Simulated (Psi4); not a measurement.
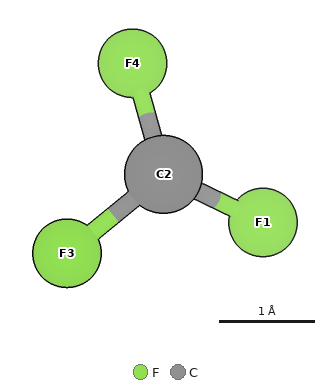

Figure 1. The input geometry (ball-and-stick view, seen at a tilt; atoms are numbered from 1 in the order of the input).

**CF3: property calculation**

CF3, multiplicity 2, computed with CAM-B3LYP/pcseg-3, UKS (Psi4 1.11).

The geometry comes from this level: PBE0-D4/def2-TZVP.

**The input (job.dat)**
```
memory 1600 MB

molecule {
  0 2
  F     -1.227500     0.024900     0.265400
  C     -0.039500    -0.059500    -0.286700
  F      0.658900    -1.044900     0.227300
  F      0.608100     1.079500    -0.205900
  symmetry c1
}

set {
  basis pcseg-3
  reference uks
  puream true
  scf_type df
  dft_radial_points 99
  dft_spherical_points 590
  maxiter 100
}

result, w = energy('cam-b3lyp', return_wfn=True)
oeprop(w, 'DIPOLE', 'QUADRUPOLE', 'MULLIKEN_CHARGES', 'LOWDIN_CHARGES', title='CAM-B3LYP')
```

Machine: 1 thread of Intel Xeon (Granite Rapids), 12 GiB of memory available, shared host.

Command:
```bash
psi4 -n 1 job.dat job.out
```

**What the program printed**
```
Psi4 1.11 release

   => Loading Basis Set <=

    Name: PCSEG-3
    Role: ORBITAL
    Keyword: BASIS

         ---------------------------------------------------------
                                   SCF
                              UKS Reference
                        1 Threads,   1525 MiB Core
         ---------------------------------------------------------

  ==> Geometry <==

    Molecular point group: c1
    Full point group: C1

    Geometry (in Angstrom), charge = 0, multiplicity = 2:

       Center              X                  Y                   Z               Mass
    ------------   -----------------  -----------------  -----------------  -----------------
         F           -1.231506610415     0.018864726084     0.236291572879    18.998403162730
         C           -0.043506610415    -0.065535273916    -0.315808427121    12.000000000000
         F            0.654893389585    -1.050935273916     0.198191572879    18.998403162730
         F            0.604093389585     1.073464726084    -0.235008427121    18.998403162730

  Running in c1 symmetry.

  Rotational constants: A =      0.36476  B =      0.36467  C =      0.18864 [cm^-1]
  Rotational constants: A =  10935.35879  B =  10932.44683  C =   5655.21106 [MHz]
  Nuclear repulsion =  124.596026532847389

  Charge       = 0
  Multiplicity = 2
  Electrons    = 33
  Nalpha       = 17
  Nbeta        = 16

  ==> Algorithm <==

  SCF Algorithm Type is DF.
  DIIS enabled.
  MOM disabled.
  Fractional occupation disabled.
  Guess Type is SAD.
  Energy threshold   = 1.00e-06
  Density threshold  = 1.00e-06
  Integral threshold = 1.00e-12

  ==> Primary Basis <==

  Basis Set: PCSEG-3
    Blend: PCSEG-3
    Number of shells: 64
    Number of basis functions: 240
    Number of Cartesian functions: 304
    Spherical Harmonics?: true
    Max angular momentum: 4

  ==> DFT Potential <==

   => LibXC <=

    Version 7.1.2

   => Composite Functional: CAM-B3LYP <=

    CAM-B3LYP Hyb-GGA Exchange-Correlation Functional

    Deriv               =              1
    GGA                 =           TRUE
    Meta                =          FALSE

    Exchange Hybrid     =           TRUE
    MP2 Hybrid          =          FALSE

   => Exchange Functionals <=

    0.3500         Becke 88 [omega = 0.3300]
    0.4600   Short-range recipe for B88 functional - erf [omega = 0.3300]

   => Exact (HF) Exchange <=

    0.4600            HF,LR [omega = 0.3300]
    0.1900               HF

   => Correlation Functionals <=

    0.1900   Vosko, Wilk & Nusair (VWN5)
    0.8100   Lee, Yang & Parr

   => LibXC Density Thresholds  <==

    XC_HYB_GGA_XC_CAM_B3LYP:  1.00E-14

   => Molecular Quadrature <=

    Radial Scheme          =       TREUTLER
    Pruning Scheme         =           NONE
    Nuclear Scheme         =       TREUTLER

    Blocking Scheme        =         OCTREE
    BS radius alpha        =              1
    Pruning alpha          =              1
    Radial Points          =             99
    Spherical Points       =            590
    Total Points           =         228603
    Total Blocks           =           1727
    Max Points             =            256
    Max Functions          =            232
    Weights Tolerance      =       1.00E-15

   => Loading Basis Set <=

    Name: (PCSEG-3 AUX)
    Role: JKFIT
    Keyword: DF_BASIS_SCF

  ==> Integral Setup <==

  DFHelper Memory: AOs need 0.402 GiB; user supplied 0.402 GiB.
  SCF_SUBTYPE=INCORE selected. In-core MEM_DF algorithm will be used.
  Using in-core AOs.

  ==> MemDFJK: Density-Fitted J/K Matrices <==

    J tasked:                   Yes
    K tasked:                   Yes
    wK tasked:                  Yes
    Omega:                3.300E-01
    Memory [MiB]:               411
    Algorithm:                 Core
    Schwarz Cutoff:           1E-12
    Mask sparsity (%):       1.1736
    Fitting Condition:        1E-10

   => Auxiliary Basis Set <=

  Basis Set: (PCSEG-3 AUX)
    Blend: DEF2-UNIVERSAL-JKFIT
    Number of shells: 100
    Number of basis functions: 306
    Number of Cartesian functions: 368
    Spherical Harmonics?: true
    Max angular momentum: 4

  Cached 50.0% of DFT collocation blocks in 0.612 [GiB].

  Minimum eigenvalue in the overlap matrix is 1.1920115115E-04.
  Reciprocal condition number of the overlap matrix is 1.7833881118E-05.
    Using symmetric orthogonalization.

  ==> Pre-Iterations <==

  SCF Guess: Superposition of Atomic Densities via on-the-fly atomic UHF (no occupation information).

   -------------------------
    Irrep   Nso     Nmo
   -------------------------
     A        240     240
   -------------------------
    Total     240     240
   -------------------------

  ==> Iterations <==

                           Total Energy        Delta E     RMS |[F,P]|

   @DF-UKS iter SAD:  -337.31591622940817   -3.37316e+02   0.00000e+00
   @DF-UKS iter   1:  -337.59453588055624   -2.78620e-01   1.99167e-03 ADIIS/DIIS
   @DF-UKS iter   2:  -337.56840180789612    2.61341e-02   2.44089e-03 ADIIS/DIIS
   @DF-UKS iter   3:  -337.65666460940082   -8.82628e-02   1.03415e-04 ADIIS/DIIS
   @DF-UKS iter   4:  -337.65696498044986   -3.00371e-04   3.21575e-05 DIIS
   @DF-UKS iter   5:  -337.65700584833195   -4.08679e-05   1.01755e-05 DIIS
   @DF-UKS iter   6:  -337.65700982001925   -3.97169e-06   2.89658e-06 DIIS
   @DF-UKS iter   7:  -337.65701045228627   -6.32267e-07   6.74431e-07 DIIS
  Energy and wave function converged.

  ==> Post-Iterations <==

   Electrons on quadrature grid:
      Nalpha   =   17.0000000647 ; deviation = 6.471e-08
      Nbeta    =   16.0000000665 ; deviation = 6.646e-08
      Ntotal   =   33.0000001312 ; deviation = 1.312e-07

   @Spin Contamination Metric:   1.780650224E-03
   @S^2 Expected:                7.500000000E-01
   @S^2 Observed:                7.517806502E-01
   @S   Expected:                5.000000000E-01
   @S   Observed:                5.000000000E-01

    Orbital Energies [Eh]
    ---------------------

    Alpha Occupied:

       1A    -24.826577     2A    -24.826505     3A    -24.826488
       4A    -10.517964     5A     -1.441242     6A     -1.353626
       7A     -1.353557     8A     -0.809039     9A     -0.707782
      10A     -0.707752    11A     -0.677366    12A     -0.583160
      13A     -0.583143    14A     -0.549480    15A     -0.549446
      16A     -0.522823    17A     -0.349446

    Alpha Virtual:

      18A      0.084761    19A      0.084765    20A      0.085584
      21A      0.110238    22A      0.214378    23A      0.214420
      24A      0.248369    25A      0.248373    26A      0.256845
      27A      0.275664    28A      0.275718    29A      0.280239
      30A      0.342862    31A      0.344488    32A      0.362330
      33A      0.362331    34A      0.463055    35A      0.463069
      36A      0.463761    37A      0.567623    38A      0.617688
      39A      0.617747    40A      0.689685    41A      0.689690
      42A      0.888687    43A      1.011392    44A      1.011456
      45A      1.019408    46A      1.020854    47A      1.043583
      48A      1.043671    49A      1.084775    50A      1.084806
      51A      1.102597    52A      1.102603    53A      1.126110
      54A      1.141638    55A      1.161890    56A      1.171696
      57A      1.171734    58A      1.260469    59A      1.260477
      60A      1.356143    61A      1.356222    62A      1.394864
      63A      1.394879    64A      1.432729    65A      1.479435
      66A      1.567688    67A      1.646642    68A      1.692747
      69A      1.692785    70A      1.759730    71A      1.759747
      72A      1.965099    73A      2.078205    74A      2.078304
      75A      2.192519    76A      2.443161    77A      2.511490
      78A      2.511517    79A      2.561823    80A      2.567584
      81A      2.567640    82A      2.760079    83A      2.760198
      84A      2.990369    85A      3.013761    86A      3.013780
      87A      3.087651    88A      3.155977    89A      3.155988
      90A      3.180453    91A      3.287660    92A      3.341354
      93A      3.341474    94A      3.386767    95A      3.386886
      96A      3.461033    97A      3.543338    98A      3.610859
      99A      3.611003   100A      3.805991   101A      3.806066
     102A      3.811187   103A      3.830865   104A      3.830925
     105A      3.876395   106A      3.904445   107A      3.904546
     108A      3.977377   109A      4.164746   110A      4.176653
     111A      4.176713   112A      4.203341   113A      4.302783
     114A      4.302807   115A      4.386701   116A      4.386729
     117A      4.425382   118A      4.425423   119A      4.631769
     120A      4.648428   121A      4.648869   122A      4.648925
     123A      4.701471   124A      4.745443   125A      4.745522
     126A      4.933924   127A      4.981212   128A      4.981451
     129A      5.185598   130A      5.190556   131A      5.250212
     132A      5.250477   133A      5.464936   134A      5.503705
     135A      5.503927   136A      6.230053   137A      6.230125
     138A      6.707185   139A      6.741434   140A      6.741530
     141A      6.849814   142A      7.109236   143A      7.109749
     144A      7.182924   145A      7.183010   146A      7.230099
     147A      7.656561   148A      7.656816   149A      7.695703
     150A      7.778637   151A      8.074840   152A      8.225833
     153A      8.239831   154A      8.239841   155A      8.242782
     156A      8.242804   157A      8.244527   158A      8.245073
     159A      8.256114   160A      8.256165   161A      8.294988
     162A      8.295018   163A      8.438435   164A      8.478169
     165A      8.478321   166A      8.516022   167A      8.516036
     168A      8.518698   169A      8.519310   170A      8.533418
     171A      8.533643   172A      8.637149   173A      8.725003
     174A      8.725204   175A      8.772415   176A      8.772585
     177A      8.833819   178A      8.866164   179A      9.037774
     180A      9.037879   181A      9.062548   182A      9.142369
     183A      9.154088   184A      9.154332   185A      9.390956
     186A      9.391058   187A      9.490258   188A      9.490506
     189A      9.563766   190A     10.124445   191A     10.127571
     192A     10.128151   193A     10.565806   194A     10.566106
     195A     10.998621   196A     11.452965   197A     11.453001
     198A     11.455055   199A     11.489471   200A     11.489518
     201A     11.494404   202A     11.708328   203A     11.708429
     204A     11.818274   205A     11.877811   206A     11.877871
     207A     11.996563   208A     12.323215   209A     12.323313
     210A     12.327951   211A     12.514605   212A     12.514639
     213A     12.527844   214A     12.611162   215A     12.685363
     216A     12.685420   217A     16.483954   218A     16.484123
     219A     16.490616   220A     17.070053   221A     17.070366
     222A     24.258512   223A     26.826349   224A     26.828140
     225A     26.828182   226A     26.850490   227A     26.868541
     228A     26.868564   229A     27.153032   230A     27.193340
     231A     27.193405   232A     27.252461   233A     27.271274
     234A     27.271359   235A     27.377402   236A     27.377561
     237A     27.521051   238A     55.934424   239A     56.388521
     240A     56.388628

    Beta Occupied:

       1A    -24.822886     2A    -24.822814     3A    -24.822795
       4A    -10.500930     5A     -1.431780     6A     -1.345334
       7A     -1.345266     8A     -0.792166     9A     -0.698882
      10A     -0.698855    11A     -0.638954    12A     -0.572361
      13A     -0.572345    14A     -0.539719    15A     -0.539680
      16A     -0.519770

    Beta Virtual:

      17A     -0.055502    18A      0.085387    19A      0.085390
      20A      0.088929    21A      0.119310    22A      0.222209
      23A      0.222232    24A      0.250326    25A      0.250333
      26A      0.263337    27A      0.289502    28A      0.293934
      29A      0.294009    30A      0.344114    31A      0.344207
      32A      0.362130    33A      0.362131    34A      0.466068
      35A      0.466082    36A      0.486651    37A      0.574795
      38A      0.620449    39A      0.620506    40A      0.697222
      41A      0.697228    42A      0.895196    43A      1.015668
      44A      1.015733    45A      1.021287    46A      1.024326
      47A      1.044844    48A      1.044932    49A      1.086457
      50A      1.086488    51A      1.105265    52A      1.105270
      53A      1.129275    54A      1.146840    55A      1.162457
      56A      1.175221    57A      1.175259    58A      1.263253
      59A      1.263263    60A      1.361753    61A      1.361832
      62A      1.399528    63A      1.399542    64A      1.456121
      65A      1.501287    66A      1.567719    67A      1.668433
      68A      1.705969    69A      1.706019    70A      1.779259
      71A      1.779277    72A      2.002883    73A      2.084727
      74A      2.084825    75A      2.214398    76A      2.461351
      77A      2.529906    78A      2.529937    79A      2.563989
      80A      2.579479    81A      2.579533    82A      2.776290
      83A      2.776409    84A      2.992053    85A      3.020906
      86A      3.020928    87A      3.095646    88A      3.161937
      89A      3.161948    90A      3.190212    91A      3.299950
      92A      3.346300    93A      3.346431    94A      3.394694
      95A      3.394802    96A      3.466964    97A      3.557522
      98A      3.616615    99A      3.616761   100A      3.808723
     101A      3.808799   102A      3.812939   103A      3.834366
     104A      3.834429   105A      3.882120   106A      3.910927
     107A      3.911023   108A      3.978592   109A      4.171970
     110A      4.187692   111A      4.187750   112A      4.209083
     113A      4.314807   114A      4.314833   115A      4.394860
     116A      4.394888   117A      4.430035   118A      4.430074
     119A      4.632943   120A      4.662587   121A      4.662645
     122A      4.675222   123A      4.717269   124A      4.772549
     125A      4.772621   126A      4.948799   127A      4.989552
     128A      4.989796   129A      5.197748   130A      5.210193
     131A      5.252832   132A      5.253101   133A      5.476842
     134A      5.522123   135A      5.522347   136A      6.247680
     137A      6.247745   138A      6.709794   139A      6.776696
     140A      6.776795   141A      6.893282   142A      7.125251
     143A      7.125765   144A      7.221548   145A      7.221643
     146A      7.249734   147A      7.691646   148A      7.691895
     149A      7.730547   150A      7.791833   151A      8.103847
     152A      8.229063   153A      8.243058   154A      8.243068
     155A      8.246210   156A      8.246233   157A      8.247705
     158A      8.248411   159A      8.260099   160A      8.260154
     161A      8.299524   162A      8.299551   163A      8.442566
     164A      8.490098   165A      8.490222   166A      8.523435
     167A      8.523644   168A      8.523659   169A      8.528467
     170A      8.542969   171A      8.543209   172A      8.646921
     173A      8.742255   174A      8.742467   175A      8.779878
     176A      8.780055   177A      8.843674   178A      8.873753
     179A      9.042073   180A      9.042176   181A      9.079714
     182A      9.149872   183A      9.169845   184A      9.170096
     185A      9.397552   186A      9.397646   187A      9.499606
     188A      9.499857   189A      9.569296   190A     10.141611
     191A     10.142183   192A     10.147258   193A     10.577763
     194A     10.578062   195A     11.003536   196A     11.459649
     197A     11.459686   198A     11.460786   199A     11.497069
     200A     11.497117   201A     11.501473   202A     11.713847
     203A     11.713946   204A     11.824354   205A     11.883752
     206A     11.883812   207A     12.003386   208A     12.330449
     209A     12.330548   210A     12.334262   211A     12.522217
     212A     12.522250   213A     12.534574   214A     12.614312
     215A     12.689020   216A     12.689077   217A     16.513430
     218A     16.513593   219A     16.539044   220A     17.079218
     221A     17.079528   222A     24.274695   223A     26.833646
     224A     26.836717   225A     26.836758   226A     26.857906
     227A     26.877741   228A     26.877764   229A     27.163335
     230A     27.204372   231A     27.204440   232A     27.257206
     233A     27.276699   234A     27.276784   235A     27.381220
     236A     27.381376   237A     27.529998   238A     55.938306
     239A     56.392323   240A     56.392429

    Final Occupation by Irrep:
              A
    DOCC [    16 ]
    SOCC [     1 ]
    NA   [    17 ]
    NB   [    16 ]

  @DF-UKS Final Energy:  -337.65701045228627

   => Energetics <=

    Nuclear Repulsion Energy =            124.5960265328473895
    One-Electron Energy =                -715.8497999707628878
    Two-Electron Energy =                 280.9278721090946647
    DFT Exchange-Correlation Energy =     -27.3311091234654491
    Empirical Dispersion Energy =           0.0000000000000000
    VV10 Nonlocal Energy =                  0.0000000000000000
    Total Energy =                       -337.6570104522862721

  UHF NO Occupations:
  HONO-2 :   15  A 1.9998728
  HONO-1 :   16  A 1.9994938
  HONO-0 :   17  A 1.0000000
  LUNO+0 :   18  A 0.0005062
  LUNO+1 :   19  A 0.0001272
  LUNO+2 :   20  A 0.0001272
  LUNO+3 :   21  A 0.0000413

Computation Completed

Properties will be evaluated at   0.000000,   0.000000,   0.000000 [a0]

Properties computed using the SCF density matrix

 Multipole Moments:

 ------------------------------------------------------------------------------------
     Multipole            Electronic (a.u.)      Nuclear  (a.u.)        Total (a.u.)
 ------------------------------------------------------------------------------------

 L = 1.  Multiply by 2.5417464519 to convert [e a0] to [Debye]
 Dipole X            :          0.0099479           -0.0259235           -0.0159756
 Dipole Y            :          0.0146708           -0.0390494           -0.0243786
 Dipole Z            :          0.0717988           -0.1881753           -0.1163765
 Magnitude           :                                                    0.1199710

 ------------------------------------------------------------------------------------

	total time  =         25 seconds =       0.42 minutes

Properties will be evaluated at   0.000000,   0.000000,   0.000000 [a0]

Properties computed using the CAM-B3LYP density matrix

 Multipole Moments:

 ------------------------------------------------------------------------------------
     Multipole            Electronic (a.u.)      Nuclear  (a.u.)        Total (a.u.)
 ------------------------------------------------------------------------------------

 L = 1.  Multiply by 2.5417464519 to convert [e a0] to [Debye]
 Dipole X            :          0.0099479           -0.0259235           -0.0159756
 Dipole Y            :          0.0146708           -0.0390494           -0.0243786
 Dipole Z            :          0.0717988           -0.1881753           -0.1163765
 Magnitude           :                                                    0.1199710

 L = 2.  Multiply by 1.3450342976 to convert [e a0^2] to [Debye ang]
 Quadrupole XX       :        -89.9940188           74.2965798          -15.6974390
 Quadrupole XY       :          1.9909346           -1.9640127            0.0269219
 Quadrupole XZ       :          9.5799532           -9.4492781            0.1306752
 Quadrupole YY       :        -88.3101823           72.6357991          -15.6743832
 Quadrupole YZ       :         14.4120814          -14.2154814            0.1966001
 Quadrupole ZZ       :        -21.7353954            6.9689076          -14.7664878
 Traceless XX        :        -23.3141533           22.9961510           -0.3180023
 Traceless YY        :        -21.6303168           21.3353703           -0.2949465
 Traceless ZZ        :         44.9444701          -44.3315212            0.6129488

 ------------------------------------------------------------------------------------
  Mulliken Charges: (a.u.)
   Center  Symbol    Alpha    Beta     Spin     Total
       1     F     4.62644  4.57267  0.05377 -0.19911
       2     C     3.12068  2.28198  0.83870  0.59735
       3     F     4.62643  4.57266  0.05377 -0.19910
       4     F     4.62645  4.57269  0.05376 -0.19914

   Total alpha = 17.00000, Total beta = 16.00000, Total charge = -0.00000

  Lowdin Charges: (a.u.)
   Center  Symbol    Alpha    Beta     Spin     Total
       1     F     4.42440  4.30962  0.11478  0.26598
       2     C     3.72688  3.07122  0.65567 -0.79810
       3     F     4.42433  4.30954  0.11479  0.26612
       4     F     4.42439  4.30962  0.11476  0.26599

  Total alpha = 17.00000, Total beta = 16.00000, Total charge = -0.00000

    Psi4 run time: 0:00:25.61
```

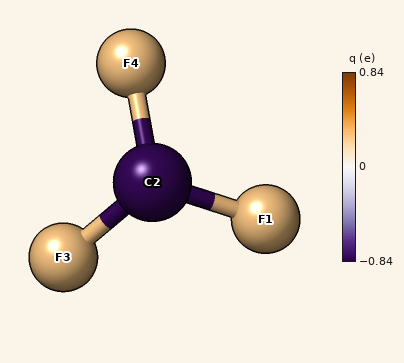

Figure 2. Löwdin charges, as the colour of each atom (ball-and-stick view, seen on its broad side; atoms are numbered from 1 in the order of the input). By element: F +0.27 and C −0.80 e.

**Summary**

| quantity | value |
| --- | --- |
| outcome | converged |
| total energy | −337.657010 hartree |
| basis functions | 240 |
| ⟨S²⟩ | 0.752 |
| dipole moment | 0.30 D |
| wall time | 27 s |
| peak memory | 1.3 GiB |
